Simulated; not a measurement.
# Dielectric response of SrO (001) films

How well do thin rocksalt SrO (001) films screen a perpendicular field?

Calculated with an electronic-structure code; plane-wave DFT, LDA, built-in PAW.

## 1. The starting structure

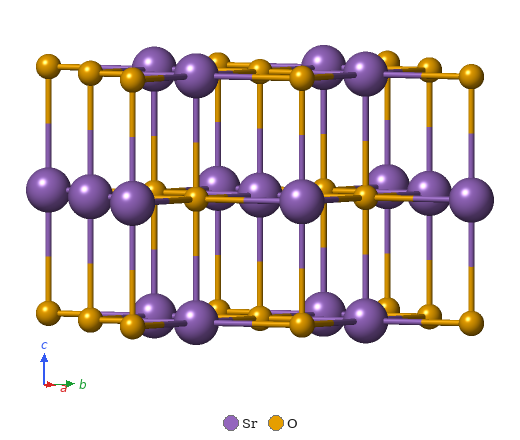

The starting structure, seen from the side, with the c axis up (strontium purple, oxygen orange). 2×2×1 cells are drawn. Some periodic images of atoms are drawn too.

The cell holds 6 atoms: 3 Sr and 3 O. Cell: a = 3.649 Å, b = 3.649 Å, c = 23.160 Å, α = 90.0°, β = 90.0°, γ = 90.0°. It derives from SrO (rocksalt SrO). Vacuum lies along c.

## 2. Relaxation, 6 atoms, units 3

The structure is relaxed first, because levels and dipoles at a surface follow the positions of the outer atoms.

Input file input.yaml:

```yaml
crystal:
  lattice:
    - [3.64867099, 0.0, 0.0]
    - [0.0, 3.64867099, 0.0]
    - [0.0, 0.0, 23.16]
  atoms:
    - { symbol: Sr, position: [0.5, 0.5, 0.3886010363] }
    - { symbol: O, position: [0.0, 0.0, 0.3886010363] }
    - { symbol: Sr, position: [0.0, 0.0, 0.5] }
    - { symbol: O, position: [0.5, 0.5, 0.5] }
    - { symbol: Sr, position: [0.5, 0.5, 0.6113989637] }
    - { symbol: O, position: [0.0, 0.0, 0.6113989637] }
kpoints:
  mp_grid: { grid: [8, 8, 1] }
hamiltonian:
  xc: lda
scf:
  occupations: { method: fixed }
  convergence: { dr2_threshold: 1.0e-09 }
efield:
  axis: 3
  dipole_correction: true
  ramp_position: 0.97
  ramp_width: 0.06
relax:
  f_tol: 0.003
  max_steps: 100
output:
  write_potential: true
  write_density: true
  volumetric_format: npy
```

On the command line:

```
$ dft run input.yaml --threads 4 --pin off --max-ram 12288MiB --backend cpu --events-out ev --progress --plain --runs-dir out
```

Numbers of over 12 decimals in the logs are rounded to 6 here.

The program printed:

```text
Engine: dft, aarch64-unknown-linux-gnu
Pseudopotentials: kind: paw
Pseudopotential: Sr, paw, valence charge 10, recommended cutoff 420 eV (normal), Sr.paw
Pseudopotential: O, paw, valence charge 6, recommended cutoff 420 eV (normal), O.paw
Functional definition: SPW92
  exchange = slater_x
  correlation = pw_c
Crystal: 6 atoms, lattice volume = 308.324 Å³
Basis set: ecut = 420 eV, 6053 PW (Γ)
Bands: 30, of which v1, the nominal top of the filled ones, is band 24 counted from 1 (23 counted from 0)
Symmetry: 8 space group operations
k-points: 15 of 64
Non-local potential: Sr, projectors of the file, l = 0: 3, l = 1: 2, l = 2: 2
Non-local potential: O, projectors of the file, l = 0: 2, l = 1: 2, l = 2: 1
PAW form: soft (Blöchl's): semilocal exchange-correlation on the pseudo side does not see the compensation charge
PAW frozen core: Sr, regenerated for the run's functional, and the local potential with it (the file was generated under x = pbe(κ = 0.804, μ = 0.219515), c = pbe(β = 0.066725))
PAW frozen core: O, regenerated for the run's functional, and the local potential with it (the file was generated under x = pbe(κ = 0.804, μ = 0.219515), c = pbe(β = 0.066725))
PAW one-centre angular grid: Sr, 110 points (default); XC on 64 Gauss nodes
PAW one-centre angular grid: O, 110 points (default); XC on 64 Gauss nodes
Initial density: superposition of atomic densities (neutral atoms: chi_scale 0, normalization atom), corrected by the library's trained network
Initial wavefunctions: pseudopotential atomic-orbital guess
Functional: x = slater, c = lda
SCF iter   1: F=—  HF=-12007.170249 eV  |F-HF|=—  |Δ(HF+E_count)|=         —  Δρ=9.21e-3  dr2=2.75e-1  ethr=1.77e-3  p=-0.000 e·Å  D=-2.97e-14 V/Å  ΔV_dip=0.00 eV  dr2_dipole=9.66e-10  V_vac-E_F(+/−)=3.66/3.66 eV  ⟨swp⟩=6.5  Hψ=2395  notcnv=0  defer=51
efield: sawtooth ramp at fractional position 0.9700 (set: `efield.ramp_position`, or a place that a band, a saddle search or an elastic batch's reference lends), width 0.0600; the density the first Hamiltonian is built on has a dipole p = -0.000 e·Å; the dipole correction subtracts the counter field D = -2.97e-14 V/Å, which shifts the + side's vacuum level by +0.00 eV against the − side's; the planar-averaged density in the ramp window peaks in size at 2.8e-6 e/Å³
preconditioner: auto → Resta (q_TF=auto, 2.001 Å⁻¹)  ε∞=2.0  [insulator: Δε(μ)=2.352 eV  Ē_g=13.650 eV  n_scr=42 (ndim 8)  ℏωp=13.7 eV  f_vac=0.621  ε∞_Penn≈2.0  vacuum switching on, ρ_ref=1.4e-2 e/Å³]
SCF iter   2: F=—  HF=-12007.146432 eV  |F-HF|=—  |Δ(HF+E_count)|=   2.38e-2  Δρ=7.47e-3  dr2=1.32e-1  ethr=5.73e-4  p=0.000 e·Å  D=8.28e-6 V/Å  ΔV_dip=-0.00 eV  dr2_dipole=1.10e-9  V_vac-E_F(+/−)=4.23/4.23 eV  ⟨swp⟩=2.6  Hψ=823  notcnv=0  defer=54
density mixer auto → msr1: gapped (density of states about μ 0.02 of a free-electron gas's, 42 screened modes)
SCF iter   3: F=—  HF=-12007.117080 eV  |F-HF|=—  |Δ(HF+E_count)|=   2.94e-2  Δρ=1.23e-3  dr2=2.18e-3  ethr=2.74e-4  p=0.000 e·Å  D=3.34e-6 V/Å  ΔV_dip=-0.00 eV  dr2_dipole=2.31e-10  V_vac-E_F(+/−)=4.01/4.01 eV  ⟨swp⟩=2.1  Hψ=625  notcnv=0  defer=55
SCF iter   4: F=—  HF=-12007.116929 eV  |F-HF|=—  |Δ(HF+E_count)|=   1.51e-4  Δρ=5.46e-4  dr2=8.26e-4  ethr=4.54e-6  p=-0.000 e·Å  D=-6.84e-6 V/Å  ΔV_dip=0.00 eV  dr2_dipole=6.70e-10  V_vac-E_F(+/−)=4.08/4.08 eV  ⟨swp⟩=3.5  Hψ=755  notcnv=0  defer=60
SCF iter   5: F=—  HF=-12007.116784 eV  |F-HF|=—  |Δ(HF+E_count)|=   1.45e-4  Δρ=1.06e-4  dr2=3.51e-5  ethr=1.72e-6  p=-0.000 e·Å  D=-2.69e-6 V/Å  ΔV_dip=0.00 eV  dr2_dipole=1.17e-10  V_vac-E_F(+/−)=4.08/4.08 eV  ⟨swp⟩=2.7  Hψ=712  notcnv=0  defer=60
SCF iter   6: F=—  HF=-12007.116769 eV  |F-HF|=—  |Δ(HF+E_count)|=   1.45e-5  Δρ=2.90e-5  dr2=1.14e-6  ethr=7.32e-8  p=0.000 e·Å  D=1.91e-7 V/Å  ΔV_dip=-0.00 eV  dr2_dipole=5.22e-13  V_vac-E_F(+/−)=4.09/4.09 eV  ⟨swp⟩=2.0  Hψ=575  notcnv=0  defer=59
SCF iter   7: F=—  HF=-12007.116438 eV  |F-HF|=—  |Δ(HF+E_count)|=   3.31e-4  Δρ=3.39e-6  dr2=3.98e-8  ethr=2.38e-9  p=-0.000 e·Å  D=-2.22e-6 V/Å  ΔV_dip=0.00 eV  dr2_dipole=7.73e-11  V_vac-E_F(+/−)=4.09/4.09 eV  ⟨swp⟩=2.3  Hψ=721  notcnv=0  defer=57
SCF iter   8: F=—  HF=-12007.116438 eV  |F-HF|=—  |Δ(HF+E_count)|=   1.84e-8  Δρ=9.45e-7  dr2=2.43e-9  ethr=8.29e-11  p=0.000 e·Å  D=1.24e-6 V/Å  ΔV_dip=-0.00 eV  dr2_dipole=3.27e-11  V_vac-E_F(+/−)=4.09/4.09 eV  ⟨swp⟩=2.1  Hψ=729  notcnv=0  defer=57
SCF iter   9: F=—  HF=-12007.116438 eV  |F-HF|=—  |Δ(HF+E_count)|=  7.20e-10  Δρ=9.72e-7  dr2=2.89e-9  ethr=2.08e-12  p=-0.000 e·Å  D=-1.45e-6 V/Å  ΔV_dip=0.00 eV  dr2_dipole=5.27e-11  V_vac-E_F(+/−)=4.09/4.09 eV  ⟨swp⟩=9.3  Hψ=3047  notcnv=0
SCF iter  10: F=-12007.116438 eV  HF=-12007.116438 eV  |F-HF|=2.47e-10  |Δ(HF+E_count)|=  5.11e-10  Δρ=2.82e-7  dr2=2.71e-10  ethr=2.08e-12  p=-0.000 e·Å  D=-3.09e-7 V/Å  ΔV_dip=0.00 eV  dr2_dipole=5.21e-13  V_vac-E_F(+/−)=4.09/4.09 eV  ⟨swp⟩=7.5  Hψ=2975  notcnv=0
SCF 1 converged in 10 iterations: F = -12007.116438 eV  dr2 = 2.71e-10
  greatest PAW one-centre occupation: 0.987 electrons in one spin orbital (limit 2), on the Sr atom at site 2 (counted from 0), in its partial waves of l = 0
relax step   1: F+E_penalty+E_count = -12007.11643784 eV  Δ(F+E_penalty+E_count) = +0.000e0 eV  max|allowed force component| = 5.666e-1 eV/Å  Δτ_max = 0.0000 Å  (10 SCF iters, accepted)
Initial density: handed on by an earlier stage of this run
Initial wavefunctions: those handed on with the density
iter 1 solved again at ethr=1.82e-3 eV; its pass at ethr=3.10e-3 eV (dr2=8.73e-1 eV) is discarded
SCF iter   1: F=—  HF=-12007.455092 eV  |F-HF|=—  |Δ(HF+E_count)|=         —  Δρ=9.07e-3  dr2=8.80e-1  ethr=1.82e-3  p=-0.000 e·Å  D=-3.09e-7 V/Å  ΔV_dip=0.00 eV  dr2_dipole=1.44e-12  V_vac-E_F(+/−)=4.23/4.23 eV  ⟨swp⟩=1.0  Hψ=2123  notcnv=0  defer=37
efield: sawtooth ramp at fractional position 0.9700 (set: `efield.ramp_position`, or a place that a band, a saddle search or an elastic batch's reference lends), width 0.0600; the density the first Hamiltonian is built on has a dipole p = -0.000 e·Å; the dipole correction subtracts the counter field D = -3.09e-7 V/Å, which shifts the + side's vacuum level by +0.00 eV against the − side's; the planar-averaged density in the ramp window peaks in size at 2.6e-6 e/Å³
preconditioner: auto → Resta (q_TF=auto, 2.001 Å⁻¹)  ε∞=2.0  [insulator: Δε(μ)=3.090 eV  Ē_g=14.032 eV  n_scr=42 (ndim 8)  ℏωp=13.7 eV  f_vac=0.631  ε∞_Penn≈2.0  vacuum switching on, ρ_ref=1.4e-2 e/Å³]
[...]
SCF iter   8: F=—  HF=-12007.221004 eV  |F-HF|=—  |Δ(HF+E_count)|=   3.33e-4  Δρ=4.62e-6  dr2=5.53e-8  ethr=6.72e-10  p=0.000 e·Å  D=1.59e-7 V/Å  ΔV_dip=-0.00 eV  dr2_dipole=1.26e-14  V_vac-E_F(+/−)=4.06/4.06 eV  ⟨swp⟩=2.5  Hψ=845  notcnv=0  defer=41  κ⁻¹=1.9e-6(r=7)
SCF iter   9: F=—  HF=-12007.221004 eV  |F-HF|=—  |Δ(HF+E_count)|=   2.13e-8  Δρ=8.66e-7  dr2=1.11e-9  ethr=1.15e-10  p=0.000 e·Å  D=2.02e-7 V/Å  ΔV_dip=-0.00 eV  dr2_dipole=2.02e-14  V_vac-E_F(+/−)=4.06/4.06 eV  ⟨swp⟩=2.1  Hψ=719  notcnv=0  defer=41  κ⁻¹=2.8e-8(r=8)
SCF iter  10: F=-12007.221004 eV  HF=-12007.221004 eV  |F-HF|=5.28e-11  |Δ(HF+E_count)|=  6.06e-10  Δρ=3.11e-7  dr2=2.16e-10  ethr=2.08e-12  p=0.000 e·Å  D=1.40e-7 V/Å  ΔV_dip=-0.00 eV  dr2_dipole=9.51e-14  V_vac-E_F(+/−)=4.06/4.06 eV  ⟨swp⟩=8.5  Hψ=2921  notcnv=0
SCF 3 converged in 10 iterations: F = -12007.221004 eV  dr2 = 2.16e-10
relax step   3: F+E_penalty+E_count = -12007.22100444 eV  Δ(F+E_penalty+E_count) = -2.651e-2 eV  max|allowed force component| = 2.744e-1 eV/Å  Δτ_max = 0.0590 Å  (10 SCF iters, accepted)
[...]
relax step   4: F+E_penalty+E_count = -12007.22904623 eV  Δ(F+E_penalty+E_count) = -8.042e-3 eV  max|allowed force component| = 1.403e-2 eV/Å  Δτ_max = 0.0302 Å  (9 SCF iters, accepted)
SCF iter   1: F=—  HF=-12007.229440 eV  |F-HF|=—  |Δ(HF+E_count)|=         —  Δρ=1.17e-4  dr2=7.43e-5  ethr=5.99e-7  p=-0.000 e·Å  D=-4.66e-8 V/Å  ΔV_dip=0.00 eV  dr2_dipole=6.14e-14  V_vac-E_F(+/−)=3.98/3.98 eV  ⟨swp⟩=3.5  Hψ=1219  notcnv=0  defer=60
efield: sawtooth ramp at fractional position 0.9700 (set: `efield.ramp_position`, or a place that a band, a saddle search or an elastic batch's reference lends), width 0.0600; the density the first Hamiltonian is built on has a dipole p = -0.000 e·Å; the dipole correction subtracts the counter field D = -4.66e-8 V/Å, which shifts the + side's vacuum level by +0.00 eV against the − side's; the planar-averaged density in the ramp window peaks in size at 2.8e-6 e/Å³
preconditioner: auto → Resta (q_TF=auto, 2.001 Å⁻¹)  ε∞=2.0  [insulator: Δε(μ)=2.540 eV  Ē_g=13.672 eV  n_scr=42 (ndim 8)  ℏωp=13.7 eV  f_vac=0.630  ε∞_Penn≈2.0  vacuum switching on, ρ_ref=1.4e-2 e/Å³]
SCF iter   2: F=—  HF=-12007.229418 eV  |F-HF|=—  |Δ(HF+E_count)|=   2.15e-5  Δρ=4.87e-5  dr2=8.84e-6  ethr=1.55e-7  p=0.000 e·Å  D=3.27e-8 V/Å  ΔV_dip=-0.00 eV  dr2_dipole=3.58e-14  V_vac-E_F(+/−)=3.98/3.98 eV  ⟨swp⟩=2.0  Hψ=722  notcnv=0  defer=57  κ⁻¹=1.0e0(r=1)
density mixer auto → broyden: gapped, where msr1 would fit the directions that read negative (density of states about μ 0.02 of a free-electron gas's, 42 screened modes)
SCF iter   3: F=—  HF=-12007.229424 eV  |F-HF|=—  |Δ(HF+E_count)|=   5.18e-6  Δρ=3.28e-5  dr2=3.20e-6  ethr=1.84e-8  p=-0.000 e·Å  D=-1.65e-8 V/Å  ΔV_dip=0.00 eV  dr2_dipole=3.13e-14  V_vac-E_F(+/−)=3.98/3.98 eV  ⟨swp⟩=2.0  Hψ=641  notcnv=0  defer=50  κ⁻¹=1.4e-1(r=2)
SCF iter   4: F=—  HF=-12007.229085 eV  |F-HF|=—  |Δ(HF+E_count)|=   3.39e-4  Δρ=1.19e-5  dr2=6.07e-7  ethr=6.67e-9  p=0.000 e·Å  D=2.48e-8 V/Å  ΔV_dip=-0.00 eV  dr2_dipole=1.97e-15  V_vac-E_F(+/−)=3.98/3.98 eV  ⟨swp⟩=2.0  Hψ=648  notcnv=0  defer=30  κ⁻¹=1.3e-2(r=3)
SCF iter   5: F=—  HF=-12007.229085 eV  |F-HF|=—  |Δ(HF+E_count)|=   3.36e-9  Δρ=2.88e-6  dr2=2.48e-8  ethr=1.27e-9  p=0.000 e·Å  D=5.72e-8 V/Å  ΔV_dip=-0.00 eV  dr2_dipole=1.64e-14  V_vac-E_F(+/−)=3.97/3.97 eV  ⟨swp⟩=2.0  Hψ=601  notcnv=0  defer=30  κ⁻¹=4.3e-4(r=4)
SCF iter   6: F=—  HF=-12007.229085 eV  |F-HF|=—  |Δ(HF+E_count)|=   8.63e-9  Δρ=1.46e-6  dr2=7.19e-9  ethr=5.16e-11  p=0.000 e·Å  D=4.21e-9 V/Å  ΔV_dip=-0.00 eV  dr2_dipole=8.49e-15  V_vac-E_F(+/−)=3.97/3.97 eV  ⟨swp⟩=2.0  Hψ=708  notcnv=0  defer=30  κ⁻¹=3.2e-4(r=5)
SCF iter   7: F=-12007.229085 eV  HF=-12007.229085 eV  |F-HF|=1.98e-10  |Δ(HF+E_count)|=  1.22e-10  Δρ=4.68e-7  dr2=4.26e-10  ethr=2.08e-12  p=0.000 e·Å  D=1.45e-8 V/Å  ΔV_dip=-0.00 eV  dr2_dipole=5.24e-14  V_vac-E_F(+/−)=3.97/3.97 eV  ⟨swp⟩=7.0  Hψ=3058  notcnv=0
SCF 5 converged in 7 iterations: F = -12007.229085 eV  dr2 = 4.26e-10
relax step   5: F+E_penalty+E_count = -12007.22908502 eV  Δ(F+E_penalty+E_count) = -3.879e-5 eV  max|allowed force component| = 9.051e-5 eV/Å  Δτ_max = 0.0025 Å  (7 SCF iters, accepted)
NSCF: frozen V_eff on 15 k-points
the band table was solved once a step of the walk had ended and its energy, with any forces and stress, was formed, with the checks that follow a solve (3087 applications of the Hamiltonian). They found nothing against the state; the energy, forces and stress were not computed again (output.eigenvalues in the input reference)
WARN: The output density's exchange-correlation potential varies sharply where the density is thin. Do not read a vacuum level from v_tot or v_xc, or from such a field of the output density. On a cell that repeats whose density bears no net charge and no dipole along the vacuum's axis use v_es (v_loc + v_h of the components); under efield.dipole_correction with no amplitude use v_es + v_field, which holds any externa [...]
SCF converged after 7 iterations
Stability not checked: this state was not tested for a lower state beside it, because the mixer in use, unlike msr1, does not test its closes by its own steps (another_mixer; see scf.mixing.algorithm and scf.lower_state_search)
Free energy (F): -12007.229085 eV
Harris-Foulkes:  -12007.229085 eV  (|F-HF|=1.98e-10)
Internal energy: -12007.229085 eV  (E = F + TS)
E sigma→0 (E₀):  -12007.229085 eV
Fermi energy:    -0.090082 eV
Dipole field:    D = 0.000000 V/Å  (p = 0.000000 e·Å, saw-weighted, corrected)
Work function:   Φ+ = 3.9740 eV   Φ− = 3.9740 eV
Levels:          The Fermi level and band energies are counted from a zero that moves with the ramp; work functions are not
--- Per-component energies (eV) ---
  E_band       = -565.081239
  E_kinetic    = 1261.461166
  E_local      = -31685.997793  (includes V_loc(G=0)·N_el)
  E_nonlocal   = 767.979096
  E_hartree    = 15050.105084
  E_xc         = -735.945968
  E_vxc        = -769.951818  (∫ρ·V_xc dr)
  E_paw        = -8231.200376  (= ΣΔE_a)
  E_vpaw       = -238.789029  (= ΣTr[D̂ρ^β])
  E_aug_tail   = 0.007378  (compensation charges beyond the density's cutoff)
  E_efield     = 0.000000  (sawtooth field / dipole correction)
  E_vefield    = 0.000000  (∫n·V_field dr)
  E_ewald      = 11565.189158
  E_core_change = 1.173171  (= ΣΔE_core)
  E_smearing   = -0.000000  (= −TS)
  E_closure    = -0.000000  (closes the sum)
  Σ components = -12007.229085   (vs F -12007.229085, Δ=0.00e0)
--- Forces (eV/Å), atoms counted from 1 ---
  atom   1  Sr     0.00000000     0.00000000     0.00008934
  atom   2  O     -0.00000000     0.00000000     0.00008818
  atom   3  Sr     0.00000000     0.00000000     0.00000119
  atom   4  O     -0.00000000     0.00000000    -0.00000092
  atom   5  Sr    -0.00000000     0.00000000    -0.00009054
  atom   6  O      0.00000000     0.00000000    -0.00008740
  max |Σ_I F_I| component: 1.59e-7 eV/Å
--- Band table (eV; the first three rows and the last of 15) ---
  k-point 0: bands = [... 20 lower, -0.2536, -0.2536, -0.1541, -0.1541, 2.4566, 2.8240, 3.0608, 3.9253, ... 2 higher]
  k-point 1: bands = [... 20 lower, -0.4880, -0.4140, -0.3674, -0.3170, 2.6815, 2.9907, 3.4776, 4.1319, ... 2 higher]
  k-point 2: bands = [... 20 lower, -0.9965, -0.7726, -0.6774, -0.4276, 3.2252, 3.4581, 4.5413, 4.6849, ... 2 higher]
  k-point 14: bands = [... 20 lower, -0.5717, -0.3517, -0.3517, -0.0901, 3.6069, 3.6069, 5.1269, 5.1269, ... 2 higher]
--- Relaxed structure (5 steps of the walk, 5 accepted, 0 SCFs on fresh bases) ---
  F+E_penalty+E_count = -12007.22908502 eV   max|allowed force component| = 9.051e-5 eV/Å
  atoms:
    - { symbol: Sr, position: [0.5, 0.5, 0.393188] }
    - { symbol: O, position: [0, 0.0, 0.395156] }
    - { symbol: Sr, position: [0, 0.0, 0.500000] }
    - { symbol: O, position: [0.5, 0.5, 0.500000] }
    - { symbol: Sr, position: [0.5, 0.5, 0.606812] }
    - { symbol: O, position: [0, 0.0, 0.604844] }
```

Elapsed: 15 s, on 4 threads of Arm Neoverse V1, shared host; peak memory 0.52 GiB; 59 s of CPU time.

Step by step:

```
step  energy less that of the first step (eV)  largest force component (eV/Å)
   1                                   0.0000                          0.5666
   2                                  -0.0781                          0.5237
   3                                  -0.1046                          0.2744
   4                                  -0.1126                          0.0140
   5                                  -0.1126                          0.0001
```

The run keeps the 8 symmetry operations that it works with, so distortions that break them were not tested.

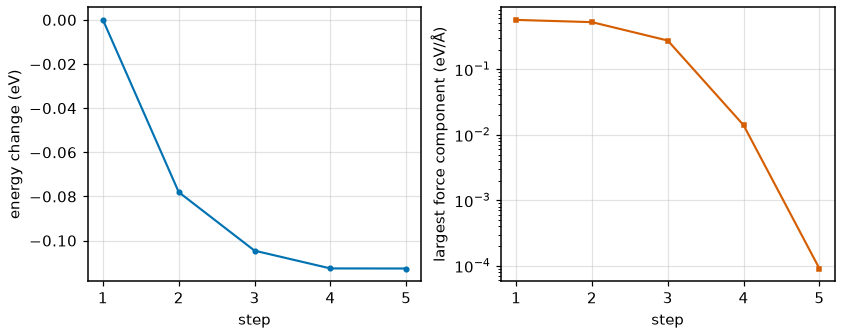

Energy and largest force along the relaxation.

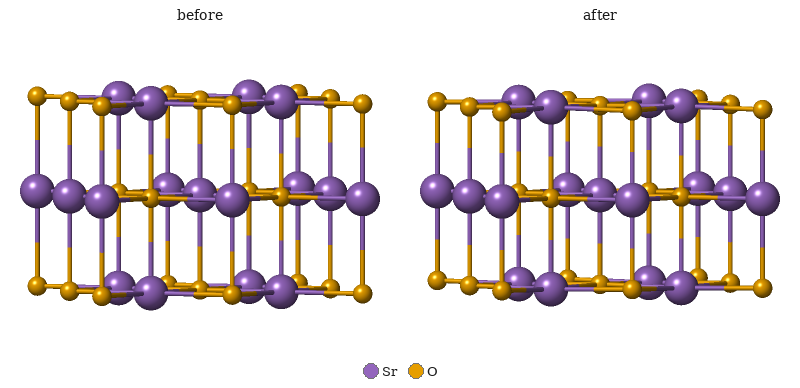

Before and after, at one scale.

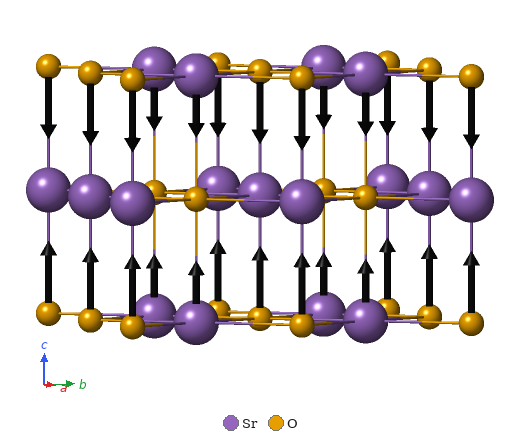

Displacements in the relaxation, exaggerated; the longest in the cell stands for 0.15 Å. 2×2×1 cells are drawn. Some periodic images of atoms are drawn too.

The atoms that moved most (Å):

```
atom     dx     dy      dz  length
  O6  0.000  0.000  -0.152   0.152
  O2  0.000  0.000   0.152   0.152
 Sr1  0.000  0.000   0.106   0.106
 Sr5  0.000  0.000  -0.106   0.106
```

Final coordinates:

```xyz
6
Lattice="3.6487 0.0000 0.0000 0.0000 3.6487 0.0000 0.0000 0.0000 23.1600" Properties=species:S:1:pos:R:3
Sr    1.8243    1.8243    9.1062
O     0.0000    0.0000    9.1518
Sr    0.0000    0.0000   11.5800
O     1.8243    1.8243   11.5800
Sr    1.8243    1.8243   14.0538
O     0.0000    0.0000   14.0082
```

This step gave:

* gap on the k-mesh: 2.547 eV
* dipole along the normal: 4.47e-7 e·Å
* ionisation energy, upper face: 3.974 eV
* electron affinity, upper face: 1.427 eV

Running mean over 2.58 Å of the planar mean; the ramp of the sawtooth is left out. The electron's electrostatic potential energy less the highest filled level by z:

```
z (Å)  electron's electrostatic potential energy less the highest filled level (eV)
    4                                                                          3.97
    6                                                                          3.93
    8                                                                         -2.24
   10                                                                         -6.15
   12                                                                         -5.58
   14                                                                         -5.46
   16                                                                          3.17
   18                                                                          3.97
   20                                                                          3.97
```

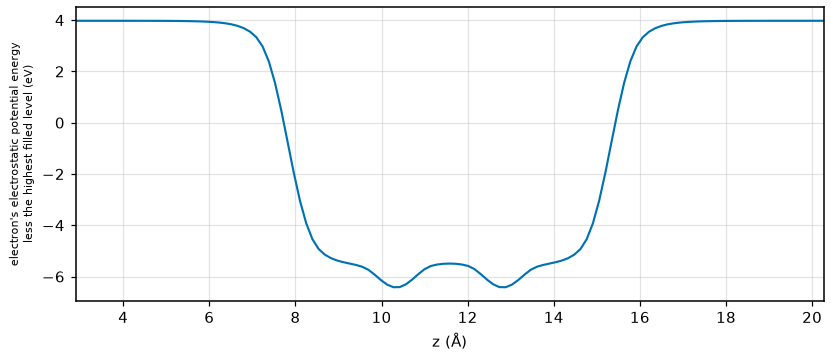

Electron's electrostatic potential energy less the highest filled level against z.

The relaxation took 5 steps and lowered the energy by 0.11 eV; the largest force on the free atoms ends at 9.1e-5 eV/Å.

The gap is 2.55 eV, with the valence edge 3.97 eV and the conduction edge 1.43 eV under the upper vacuum level.

(Part 1 of 5 ends here.)

[Logs are printed without paths, hosts, clocks, repeated set-up lines and the standing remarks that a program may print on its own settings, such as how far it seeks lower states.]

[Hosts, paths, dates, database ids (printed as entryN), source tags and the programs' standing remarks are cut or masked in the printed files.]

[Maps of the electrostatic potential energy from the program leave out the sawtooth potential of an applied field or a dipole correction, so their vacuum need not be flat; planar profiles and work functions include it.]
